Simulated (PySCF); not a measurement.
Geometry relaxation, with input and output: CH2OSi

System: CH2OSi.
Method: RKS PBE-D4/def2-SVP, density fitting (PySCF 2.14.0).

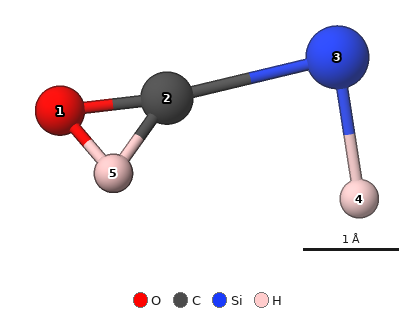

Figure 1. The starting structure (ball-and-stick view, seen at a tilt; atoms are numbered from 1 in the order of the input).

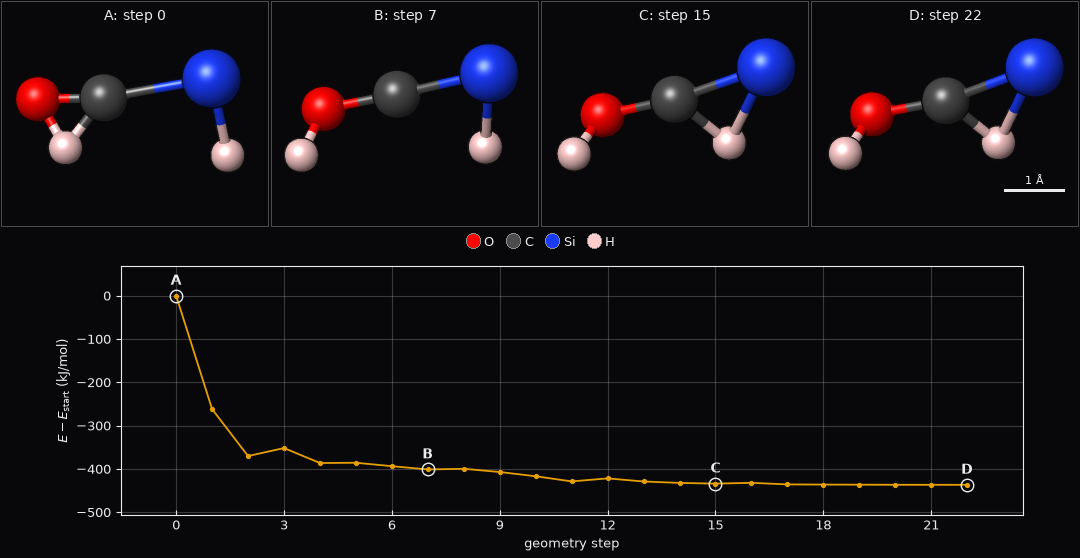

Figure 2. Frames of the relaxation (ball-and-stick view, seen at a tilt) above the curves, on which the letters mark them (the first geometry is step 0 here and step 1 in the log).

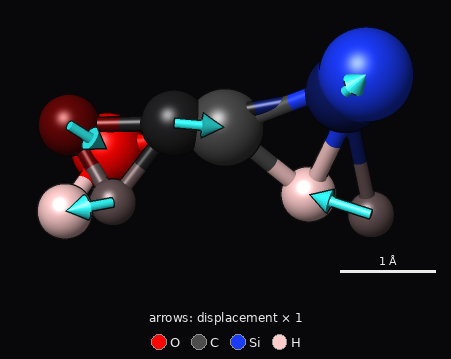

Figure 3. Start (faint) and end (solid) with the displacements as teal arrows, at true length (ball-and-stick view, seen at a tilt). The two geometries are laid on each other by the best rigid fit. H4 moves most after the best rigid fit: 0.70 Å. By element the largest moves are H 0.70 Å, C 0.54 Å, O 0.53 Å, Si 0.37 Å. Among the contacts that change: C2–H4 2.325 → 1.229 Å, C2–H5 1.060 → 1.906 Å, Si3–H4 1.514 → 1.788 Å, O1–C2 1.134 → 1.336 Å. New bonds form: C2–H4 (2.33 → 1.23 Å). Bonds break: C2–H5 (1.06 → 1.91 Å). Among the angles that change: C2–O1–H5 60.5° → 109.8°, C2–Si3–H4 86.3° → 41.1°. Over 22 geometry steps the energy falls by 436.6 kJ/mol. Largest force component: 16 eV/Å at the start, 0.017 eV/Å at the end. (Atoms are counted from 1 in the order of the input.)

The input and output of the run follow.

### Input
```python
import json, numpy as np
from pyscf import gto, scf, dft, mp, cc
EV, BOHR = 27.211386245988, 0.529177210903
mol = gto.M(atom="""
O 0.258600 -1.071738 1.727946
C 0.015189 -0.433276 0.823267
Si -0.625206 0.706792 -0.507489
H -0.437745 -0.457205 -1.457302
H 0.702162 -1.236115 0.907631
""", basis="def2-svp", charge=0, spin=0, max_memory=4335, verbose=0)
def mean_field(mol, dm=None):
    mf = dft.RKS(mol, xc="pbe").density_fit()
    mf.conv_tol = 1e-9; mf.grids.level = 4
    mf.kernel(dm0=dm)
    if not mf.converged: mf = mf.newton().run(mf.mo_coeff, mf.mo_occ)
    assert mf.converged
    return mf
def d4(mol):
    from pyscf.dispersion.dftd4 import DFTD4Dispersion
    real = gto.M(atom=[(mol.atom_pure_symbol(i), mol.atom_coord(i)) for i in range(5)], unit='B', charge=mol.charge, spin=None, basis='def2-svp', verbose=0)
    r = DFTD4Dispersion(real, xc="pbe", atm=True).get_dispersion(grad=True); return r["energy"], r["gradient"]
def energy_and_gradient(mol, dm=None):
    mf = mean_field(mol, dm); e, g = d4(mol)
    return mf, (mf.e_tot + e) * EV, (mf.nuc_grad_method().kernel()[:5] + g) * EV / BOHR
out = {}
# rational-function steps on a BFGS-updated Hessian; the first Hessian (eV/A^2) comes from GFN2-xTB
H = np.load("h0.npy"); x = mol.atom_coords(unit="A").ravel(); dm = old = None; trust = 0.2; steps = []
for it in range(90):
    mol.set_geom_(x.reshape(-1, 3), unit="A"); mf, e, g = energy_and_gradient(mol, dm); g = g.ravel(); dm = mf.make_rdm1()
    print(f"relax step {it + 1}: E = {e:.6f} eV, largest force component {abs(g).max():.4f} eV/A", flush=True); steps.append([e, x.reshape(-1, 3).tolist(), (-g).reshape(-1, 3).tolist()])
    if abs(g).max() < 0.03: out['converged'] = True; break
    if old is not None:
        s, z = x - old[0], g - old[1]
        if s @ z > 1e-8: H = H + np.outer(z, z) / (s @ z) - np.outer(H @ s, H @ s) / (s @ H @ s)
        trust = max(0.03, trust / 2) if e > old[2] + 1e-4 else min(0.35, trust * 1.3)
    w, V = np.linalg.eigh(H); w = np.maximum(abs(w), 0.08); f = V.T @ g; M = np.diag(np.append(w, 0.0)); M[-1, :-1] = M[:-1, -1] = f
    dx = V @ (-f / (w - np.linalg.eigvalsh(M)[0])); big = np.linalg.norm(dx.reshape(-1, 3), axis=1).max(); dx *= min(1, trust / big)
    old = (x, g, e); x = x + dx
out.update(energy=e, forces=steps[-1][2], positions=steps[-1][1], steps=steps)
out['s2'] = mf.spin_square()[0]; out['nelec'] = mol.nelec
print(f"Total energy {out['energy']:.6f} eV, <S^2> {out['s2']:.4f}")
json.dump(out, open("out.json", "w"), default=float)
```

Run as:
```bash
OMP_NUM_THREADS=2 python run.py
```

### The program's output
```
relax step 1: E = -10974.344839 eV, largest force component 16.4376 eV/A
relax step 2: E = -10977.059284 eV, largest force component 5.2724 eV/A
relax step 3: E = -10978.180973 eV, largest force component 1.2311 eV/A
relax step 4: E = -10977.990351 eV, largest force component 4.3087 eV/A
relax step 5: E = -10978.348215 eV, largest force component 1.7103 eV/A
relax step 6: E = -10978.342430 eV, largest force component 2.2938 eV/A
relax step 7: E = -10978.423794 eV, largest force component 0.8994 eV/A
relax step 8: E = -10978.502331 eV, largest force component 0.6607 eV/A
relax step 9: E = -10978.486466 eV, largest force component 1.1888 eV/A
relax step 10: E = -10978.563337 eV, largest force component 0.8119 eV/A
relax step 11: E = -10978.665513 eV, largest force component 0.6918 eV/A
relax step 12: E = -10978.788049 eV, largest force component 1.0773 eV/A
relax step 13: E = -10978.716283 eV, largest force component 1.8514 eV/A
relax step 14: E = -10978.790291 eV, largest force component 1.3343 eV/A
relax step 15: E = -10978.824415 eV, largest force component 0.7171 eV/A
relax step 16: E = -10978.841483 eV, largest force component 0.8228 eV/A
relax step 17: E = -10978.822659 eV, largest force component 1.1129 eV/A
relax step 18: E = -10978.860222 eV, largest force component 0.4048 eV/A
relax step 19: E = -10978.864241 eV, largest force component 0.3464 eV/A
relax step 20: E = -10978.866934 eV, largest force component 0.2166 eV/A
relax step 21: E = -10978.869450 eV, largest force component 0.1088 eV/A
relax step 22: E = -10978.869934 eV, largest force component 0.0939 eV/A
relax step 23: E = -10978.870287 eV, largest force component 0.0169 eV/A
Total energy -10978.870287 eV, <S^2> 0.0000
```

### Trajectory as extended XYZ (Å, eV, eV/Å), 23 frames, from step=1 to step=23
```
5
Properties=species:S:1:pos:R:3:forces:R:3 step=1 energy=-10974.34484
O     0.2586   -1.0717    1.7279   -0.1968  -6.8874  16.4376
C     0.0152   -0.4333    0.8233   -9.1687  14.3584 -13.3557
Si   -0.6252    0.7068   -0.5075    1.2150  -0.7378   1.7495
H    -0.4377   -0.4572   -1.4573   -0.3422  -0.4650  -0.1231
H     0.7022   -1.2361    0.9076    8.4928  -6.2680  -4.7083
5
Properties=species:S:1:pos:R:3:forces:R:3 step=2 energy=-10977.05928
O     0.2309   -1.0783    1.6499   -0.5390  -2.3728   5.2724
C    -0.1079   -0.3235    0.7504   -3.3522   3.7508  -3.6747
Si   -0.5915    0.7125   -0.4717   -0.1322   1.4655  -1.0260
H    -0.4694   -0.4725   -1.4376   -0.3149  -0.1448   0.2065
H     0.8509   -1.3297    1.0031    4.3385  -2.6992  -0.7781
5
Properties=species:S:1:pos:R:3:forces:R:3 step=3 energy=-10978.18097
O     0.1635   -1.1439    1.5804    0.8923  -0.6938  -0.5196
C    -0.2425   -0.3080    0.6953   -0.5930   0.6829  -1.2250
Si   -0.6059    0.8348   -0.5526    0.1535   0.0089   0.1453
H    -0.4436   -0.4796   -1.3965   -0.3348   0.0689   0.3684
H     1.0416   -1.3950    1.1674   -0.1181  -0.0670   1.2311
5
Properties=species:S:1:pos:R:3:forces:R:3 step=4 energy=-10977.99035
O     0.3429   -1.1684    1.3892   -4.3087   2.2295  -0.2362
C    -0.2479   -0.2291    0.5991    3.2534  -4.0060   1.9851
Si   -0.6265    0.9602   -0.5086   -0.6760   1.1389  -1.4263
H    -0.7454   -0.4822   -1.2444   -0.0304   0.4746   0.7099
H     1.1899   -1.5722    1.2589    1.7619   0.1632  -1.0322
5
Properties=species:S:1:pos:R:3:forces:R:3 step=5 energy=-10978.34821
O     0.1849   -1.1873    1.4007    0.6520  -0.8131  -0.6408
C    -0.2361   -0.2956    0.5419    1.2337   0.1446   0.0474
Si   -0.4931    1.0457   -0.5315   -0.1706  -0.8599   0.0799
H    -0.6772   -0.4592   -1.1683   -0.0047   0.3095   0.4833
H     1.1346   -1.5952    1.2515   -1.7103   1.2190   0.0301
5
Properties=species:S:1:pos:R:3:forces:R:3 step=6 energy=-10978.34243
O     0.2833   -1.2507    1.4320    0.0989  -0.3697  -1.0013
C    -0.1474   -0.3741    0.5757   -0.5999   2.2938  -0.6050
Si   -0.6218    1.0201   -0.4250    0.4739  -1.4530   0.9276
H    -0.7589   -0.3796   -1.1399   -0.1743  -0.2253   0.0050
H     1.1580   -1.5075    1.0514    0.2014  -0.2462   0.6741
5
Properties=species:S:1:pos:R:3:forces:R:3 step=7 energy=-10978.42379
O     0.2469   -1.2041    1.4316    0.8994  -0.6766  -0.8151
C    -0.1715   -0.3346    0.5721   -0.1770   0.7162  -0.0351
Si   -0.6648    0.9320   -0.4673   -0.0054   0.6091   0.1863
H    -0.6662   -0.4370   -1.1530   -0.1620  -0.7079  -0.1646
H     1.1689   -1.4485    1.1109   -0.5552   0.0590   0.8287
5
Properties=species:S:1:pos:R:3:forces:R:3 step=8 energy=-10978.50233
O     0.2458   -1.1808    1.3912   -0.5368  -0.1839  -0.1459
C    -0.1458   -0.2730    0.5491    0.6504  -0.6049   0.3394
Si   -0.5403    0.9961   -0.4954   -0.3186   0.4259  -0.6607
H    -0.7719   -0.4819   -1.1074    0.0341   0.1917   0.4582
H     1.1254   -1.5525    1.1571    0.1704   0.1711   0.0092
5
Properties=species:S:1:pos:R:3:forces:R:3 step=9 energy=-10978.48647
O     0.2178   -1.3281    1.2818   -0.1014   0.6925  -1.0656
C    -0.1889   -0.3055    0.5207    1.1888  -1.1735   0.8542
Si   -0.5887    1.0824   -0.3974   -0.0962   0.3553   0.1706
H    -0.7115   -0.3356   -1.0638    0.0532  -0.5351   0.1523
H     1.1835   -1.6052    1.1538   -1.0439   0.6605  -0.1116
5
Properties=species:S:1:pos:R:3:forces:R:3 step=10 energy=-10978.56334
O     0.2252   -1.2809    1.2913    0.0327   0.1431  -0.7191
C    -0.1623   -0.2928    0.5042    0.7556  -0.4737   0.3964
Si   -0.5912    1.0721   -0.4338   -0.0715   0.2214   0.0891
H    -0.7331   -0.4070   -1.0086    0.0953  -0.4206   0.2963
H     1.1733   -1.5839    1.1421   -0.8119   0.5295  -0.0625
5
Properties=species:S:1:pos:R:3:forces:R:3 step=11 energy=-10978.66551
O     0.2080   -1.2531    1.2720    0.2917  -0.3669  -0.2825
C    -0.1355   -0.2744    0.4710    0.2253   0.1743  -0.2515
Si   -0.5772    1.0887   -0.4632   -0.0233   0.0719   0.0680
H    -0.7270   -0.4737   -0.9082    0.1980  -0.2944   0.5018
H     1.1435   -1.5805    1.1240   -0.6918   0.4147  -0.0355
5
Properties=species:S:1:pos:R:3:forces:R:3 step=12 energy=-10978.78805
O     0.1793   -1.2293    1.2401    0.6039  -0.9284   0.4328
C    -0.1003   -0.2538    0.4276   -0.4913   0.8400  -1.0773
Si   -0.5634    1.1152   -0.4891    0.0666  -0.0997   0.0693
H    -0.7026   -0.5508   -0.7738    0.2563   0.0060   0.5248
H     1.0988   -1.5744    1.0908   -0.4355   0.1817   0.0502
5
Properties=species:S:1:pos:R:3:forces:R:3 step=13 energy=-10978.71628
O     0.0813   -1.3595    1.1700   -1.0353   0.2902   0.1792
C    -0.0740   -0.2803    0.4174   -1.0641   1.7700  -0.3460
Si   -0.5326    1.1918   -0.3731    0.4235  -0.3003   0.5696
H    -0.5384   -0.4552   -0.6997   -0.1755  -0.6683  -0.5138
H     0.9766   -1.5902    0.9790    1.8514  -1.0915   0.1108
5
Properties=species:S:1:pos:R:3:forces:R:3 step=14 energy=-10978.79029
O     0.0722   -1.2943    1.1798   -0.2401  -0.3147   0.7282
C    -0.0635   -0.2491    0.3925   -0.7615   1.3343  -0.5545
Si   -0.4667    1.1978   -0.4448    0.2726  -0.2257   0.2728
H    -0.5891   -0.5307   -0.6535   -0.2424  -0.0957  -0.5899
H     0.9602   -1.6178    1.0195    0.9717  -0.6983   0.1433
5
Properties=species:S:1:pos:R:3:forces:R:3 step=15 energy=-10978.82441
O     0.0819   -1.2858    1.2112    0.4092  -0.2749   0.0934
C    -0.0913   -0.2403    0.4255   -0.4114   0.0747  -0.7171
Si   -0.4265    1.1825   -0.4568    0.0416  -0.0442   0.0205
H    -0.6416   -0.4975   -0.7706    0.2532   0.1547   0.5347
H     0.9908   -1.6523    1.0839   -0.2920   0.0895   0.0687
5
Properties=species:S:1:pos:R:3:forces:R:3 step=16 energy=-10978.84148
O     0.0166   -1.2838    1.2001    0.4307  -0.1821   0.1783
C    -0.0671   -0.2248    0.4002   -0.4015   0.1826  -0.8228
Si   -0.2676    1.2440   -0.4825    0.0843  -0.6082   0.3084
H    -0.6493   -0.4879   -0.7091    0.2340   0.3590   0.3262
H     0.8852   -1.7440    1.0851   -0.3481   0.2487   0.0098
5
Properties=species:S:1:pos:R:3:forces:R:3 step=17 energy=-10978.82266
O    -0.0002   -1.3007    1.1744    0.0648  -0.4398   0.5008
C    -0.0714   -0.2510    0.3759   -0.2028   1.1129   0.0219
Si   -0.3166    1.2402   -0.4313    0.1787  -0.0715   0.1875
H    -0.5644   -0.4775   -0.6732   -0.3690  -0.2687  -0.8318
H     0.8726   -1.7073    1.0461    0.3277  -0.3331   0.1217
5
Properties=species:S:1:pos:R:3:forces:R:3 step=18 energy=-10978.86022
O     0.0056   -1.3016    1.1932    0.0665  -0.0994   0.1441
C    -0.0828   -0.2400    0.4022   -0.3000   0.2301  -0.4048
Si   -0.3050    1.2274   -0.4436    0.0828  -0.0240   0.0903
H    -0.5834   -0.4673   -0.7325    0.0525  -0.0007   0.1148
H     0.8835   -1.7148    1.0731    0.0976  -0.1060   0.0556
5
Properties=species:S:1:pos:R:3:forces:R:3 step=19 energy=-10978.86424
O    -0.0233   -1.3001    1.1911    0.2543  -0.1543   0.0966
C    -0.0812   -0.2369    0.3926   -0.1936   0.2390  -0.3464
Si   -0.2391    1.2486   -0.4472    0.0771  -0.2125   0.1668
H    -0.5895   -0.4566   -0.7240    0.0302   0.0352   0.0467
H     0.8433   -1.7536    1.0805   -0.1684   0.0930   0.0362
5
Properties=species:S:1:pos:R:3:forces:R:3 step=20 energy=-10978.86693
O    -0.0333   -1.2983    1.1887    0.1675  -0.1360   0.1161
C    -0.0828   -0.2362    0.3869   -0.1322   0.1378  -0.2166
Si   -0.2162    1.2535   -0.4411    0.0567  -0.0988   0.0916
H    -0.5913   -0.4520   -0.7210    0.0054   0.0290  -0.0089
H     0.8257   -1.7620    1.0789   -0.0976   0.0685   0.0178
5
Properties=species:S:1:pos:R:3:forces:R:3 step=21 energy=-10978.86945
O    -0.0637   -1.3065    1.1839   -0.0562   0.0595  -0.0067
C    -0.0928   -0.2390    0.3805   -0.0160   0.1088  -0.0253
Si   -0.1571    1.2703   -0.4199    0.0316  -0.1020   0.0854
H    -0.5855   -0.4273   -0.7287   -0.0313  -0.0381  -0.0489
H     0.7853   -1.7789    1.0746    0.0719  -0.0280  -0.0045
5
Properties=species:S:1:pos:R:3:forces:R:3 step=22 energy=-10978.86993
O    -0.0589   -1.2991    1.1839   -0.0295  -0.0939   0.0609
C    -0.0957   -0.2398    0.3753    0.0055   0.0364  -0.0025
Si   -0.1526    1.2685   -0.4140    0.0068   0.0700  -0.0424
H    -0.6023   -0.4282   -0.7295   -0.0093  -0.0150  -0.0067
H     0.7895   -1.7748    1.0739    0.0264   0.0027  -0.0094
5
Properties=species:S:1:pos:R:3:forces:R:3 step=23 energy=-10978.87029
O    -0.0682   -1.3019    1.1833   -0.0169   0.0042  -0.0070
C    -0.0959   -0.2378    0.3755    0.0012  -0.0161   0.0134
Si   -0.1373    1.2732   -0.4147    0.0058  -0.0039  -0.0041
H    -0.6005   -0.4247   -0.7300   -0.0019   0.0038   0.0042
H     0.7794   -1.7800    1.0744    0.0117   0.0121  -0.0066
```

### Summary

```csv
quantity,value
outcome,converged
total energy,−10978.8703 eV
largest force (length of the vector) at the end,0.021 eV/Å
hardware,"2 threads of Arm Neoverse V1, 23 GiB of memory available, shared host"
wall time,64 s (CPU time 2 min)
peak memory,0.57 GiB
```
